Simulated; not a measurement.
## Run report: TaN, single-point calculation

System: TaN (Fm-3m, 2 atoms in the cell).
Method: DFT, PBE, PAW with the program's default frozen-core files, scalar-relativistic, no spin polarisation.

Its volume is 0.78 times that of the source entry. It belongs to a series of runs on one base structure; here: volume scaled by 0.78, to set the pressure. Figures and captions count atoms from 1; the log counts them from 0 in places.

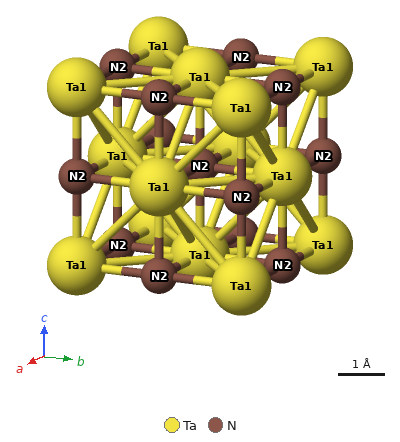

The structure (ball-and-stick view of the cell 4 times as large as that of the calculation, set on its symmetry axes, seen at an oblique angle; atoms are numbered from 1 in the order of the input). Near neighbours in the crystal (not all of them lie inside the picture): Ta has 6 N at 2.03 Å and 12 Ta at 2.88 Å; N has 6 Ta at 2.03 Å.

Input
```yaml
crystal:
  lattice:
    - [0.0, 2.0330843887, 2.0330843887]
    - [2.0330843887, 0.0, 2.0330843887]
    - [2.0330843887, 2.0330843887, 0.0]
  atoms:
    - { symbol: Ta, position: [0.0, 0.0, 0.0] }
    - { symbol: "N", position: [0.5, 0.5, 0.5] }
kpoints:
  mp_grid: { grid: [17, 17, 17] }
scf:
  occupations: { method: fermi_dirac, width: 0.05 }
hamiltonian:
  xc: pbe
  pseudopotentials: { kind: paw }
output:
  forces: true
  stress: true
  eigenvalues: true
```

Hardware: 1 thread of Intel Xeon @ 2.50GHz (Skylake/Cascade Lake), 64 GiB of memory available, shared host.

Launch command:
```bash
dft run input.yaml --threads 1 --pin off --max-ram 3584MiB --backend cpu --events-out ev --progress --plain --runs-dir out
```

The program's output
```
Engine: dft, x86_64-unknown-linux-gnu
Pseudopotentials: kind: paw
Pseudopotential: Ta, paw, valence charge 13, recommended cutoff 420 eV (normal), Ta.paw
Pseudopotential: N, paw, valence charge 5, recommended cutoff 420 eV (normal), N.paw
Functional definition: PBE
  parameter kappa = 0.804
  parameter beta = 0.06672455060314922
  exchange = pbe_x(kappa = kappa, mu = beta*pi^2/3)
  correlation = pbe_c(beta = beta)
Crystal: 2 atoms, lattice volume = 16.807 Å³
Basis set: ecut = 420 eV, 331 PW (Γ), exchange–correlation on 40×40×40 points (8 copies of the dense FFT grid, shifted against one another)
Bands: 13, of which v1, the nominal top of the filled ones, is band 9 counted from 1 (8 counted from 0)
Symmetry: 48 space group operations
Space group: Fm-3m (ITA 225), of the structure as read, at distance tolerance 2.6e-5 Å
k-points: 165 of 4913
Non-local potential: Ta, projectors of the file, l = 0: 3, l = 1: 2, l = 2: 2, l = 3: 1
Non-local potential: N, projectors of the file, l = 0: 2, l = 1: 2, l = 2: 1
PAW form: soft (Blöchl's): semilocal exchange-correlation on the pseudo side does not see the compensation charge
PAW one-centre angular grid: Ta, 590 points (default); XC on 64 Gauss nodes
PAW one-centre angular grid: N, 110 points (default); XC on 64 Gauss nodes
Initial density: superposition of atomic densities (neutral atoms: chi_scale 0, normalization atom), corrected by the library's trained network
Initial wavefunctions: pseudopotential atomic-orbital guess
Functional: x = pbe(κ = 0.804, μ = 0.2195149727645171), c = pbe(β = 0.06672455060314922)
SCF iter   1: F=—  HF=-10316.253207 eV  |F-HF|=—  |Δ(HF+E_count)|=         —  Δρ=4.13e-3  dr2=1.42e-3  ethr=1.77e-3  ⟨swp⟩=6.1  Hψ=26007  notcnv=0  defer=34
automatic band count: the SCF goes on with 17 bands, as 13 were too few: the levels above may hold too much charge
preconditioner: auto → none  [metal: Δε(μ)=0.096 eV  Ē_g=18.738 eV  σ=0.050 eV  W_gap=0.39  n_scr=8 (ndim 8)  ℏωp=28.6 eV  f_vac=0.000  D(μ)=0.49/eV (n_scr^D=0)  sad-step TF]
SCF iter   2: F=—  HF=-10316.253224 eV  |F-HF|=—  |Δ(HF+E_count)|=   1.69e-5  Δρ=2.47e-3  dr2=5.33e-4  ethr=7.87e-6  ⟨swp⟩=1.5  Hψ=4390  notcnv=0  defer=88
SCF iter   3: F=—  HF=-10316.253310 eV  |F-HF|=—  |Δ(HF+E_count)|=   8.57e-5  Δρ=1.80e-4  dr2=3.53e-6  ethr=2.96e-6  ⟨swp⟩=2.3  Hψ=3258  notcnv=0  defer=88
SCF iter   4: F=—  HF=-10316.253308 eV  |F-HF|=—  |Δ(HF+E_count)|=   1.84e-6  Δρ=1.89e-5  dr2=2.11e-8  ethr=1.96e-8  ⟨swp⟩=2.4  Hψ=3533  notcnv=0  defer=88
iter 5 did not close the SCF: its close was put off for the readings that it lacked (scf_convergence_deferred on its scf_iter line)
SCF iter   5: F=-10316.253308 eV  HF=-10316.253308 eV  |F-HF|=1.35e-10  |Δ(HF+E_count)|=   1.38e-8  Δρ=2.57e-6  dr2=4.43e-10  ethr=1.17e-10  ⟨swp⟩=2.0  Hψ=3905  notcnv=0  defer=88
SCF iter   6: F=-10316.253308 eV  HF=-10316.253308 eV  |F-HF|=5.46e-12  |Δ(HF+E_count)|=  1.27e-11  Δρ=3.54e-7  dr2=4.16e-12  ethr=2.46e-12  ⟨swp⟩=4.7  Hψ=10464  notcnv=0
SCF 1 converged in 6 iterations: F = -10316.253308 eV  dr2 = 4.16e-12
  greatest PAW one-centre occupation: 1.000 electrons in one spin orbital (limit 2), on the Ta atom at site 0 (counted from 0), in its partial waves of l = 0
```

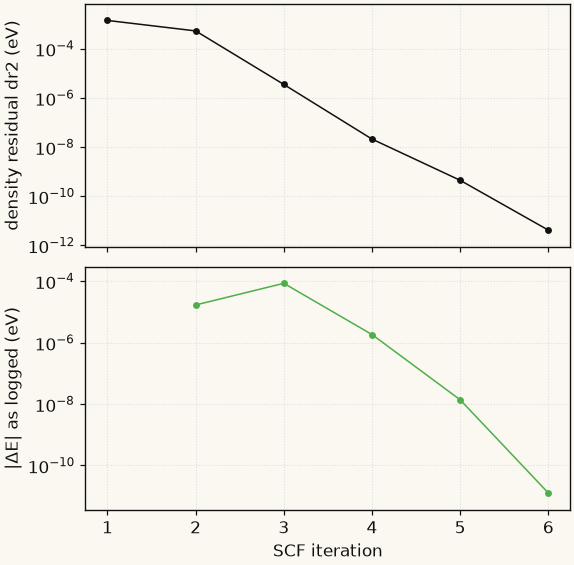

Convergence of the self-consistent field: density residual dr2 and size of the energy change against the SCF iteration. The residual falls at every step.

```
SCF converged after 6 iterations
Free energy (F): -10316.253308 eV
Harris-Foulkes:  -10316.253308 eV  (|F-HF|=5.46e-12)
Internal energy: -10316.249160 eV  (E = F + TS)
E sigma→0 (E₀):  -10316.251234 eV
Entropy (-TS):   -0.004148 eV (-2.074 meV/atom)
Fermi energy:    27.687010 eV
--- Per-component energies (eV) ---
  E_band       = 54.291599
  E_kinetic    = 522.981862
  E_local      = -422.487325  (includes V_loc(G=0)·N_el)
  E_nonlocal   = 64.848591
  E_hartree    = 158.277044
  E_xc         = -286.130991
  E_vxc        = -290.594955  (∫ρ·V_xc dr)
  E_paw        = -8527.955327  (= ΣΔE_a)
  E_vpaw       = -137.010813  (= ΣTr[D̂ρ^β])
  E_aug_tail   = 0.000165  (compensation charges beyond the density's cutoff)
  E_ewald      = -1825.783177
  E_smearing   = -0.004148  (= −TS)
  E_closure    = -0.000000  (closes the sum)
  Σ components = -10316.253308   (vs F -10316.253308, Δ=0.00e0)
--- Forces (eV/Å), atoms counted from 1 ---
  atom   1  Ta    -0.00000000     0.00000000    -0.00000000
  atom   2  N      0.00000000    -0.00000000    -0.00000000
  max |Σ_I F_I| component: 4.11e-30 eV/Å
--- Stress (GPa, compression-positive) ---
      141.107229      -0.000000       0.000000
       -0.000000     141.107229      -0.000000
        0.000000       0.000000     141.107229
  P = ⅓ Tr σ = 141.1072 GPa (1411.072 kbar)
--- Band table (eV; the first three rows and the last of 165) ---
  k-point 0: bands = ["-41.4245", "-7.5201", "-7.5201", "-7.5201", "6.9834", "23.2591", "23.2591", "23.2591", "24.8791", "24.8791", "24.8791", "27.8738", "27.8738", "31.5381", "36.8895", "56.8859", "56.8859"]
  k-point 1: bands = ["-41.4187", "-7.5989", "-7.5257", "-7.5257", "7.1197", "22.6932", "22.8258", "22.8258", "25.0763", "25.0763", "25.1980", "28.3589", "28.3589", "31.7788", "37.2370", "55.1064", "55.9624"]
  k-point 2: bands = ["-41.4022", "-7.8187", "-7.5419", "-7.5419", "7.5093", "21.5819", "21.9453", "21.9453", "25.5189", "25.5189", "25.6716", "29.5333", "29.5333", "32.4221", "38.2214", "52.6393", "54.0575"]
  k-point 164: bands = ["-41.1946", "-8.7518", "-8.6317", "-8.2238", "9.3375", "18.6919", "20.1323", "20.1880", "27.0594", "27.9143", "32.8032", "34.0251", "34.6049", "41.1565", "42.0459", "42.7943", "47.0450"]
```

Summary

```json
{"quantity": "outcome", "value": "converged"}
{"quantity": "space group (tolerance 0.01 Å)", "value": "Fm-3m (225)"}
{"quantity": "electrons treated", "value": "18"}
{"quantity": "free energy", "value": "−10316.2533 eV"}
{"quantity": "Fermi energy", "value": "27.687 eV"}
{"quantity": "pressure", "value": "141.11 GPa"}
{"quantity": "largest force (length of the vector)", "value": "under 0.001 eV/Å"}
{"quantity": "wall time", "value": "3.4 s"}
{"quantity": "peak memory", "value": "0.39 GiB"}
```

Remarks

Spin–orbit coupling is left out, which matters for Ta. The cell is under a pressure of 141 GPa at this level, so it is not at its equilibrium volume.
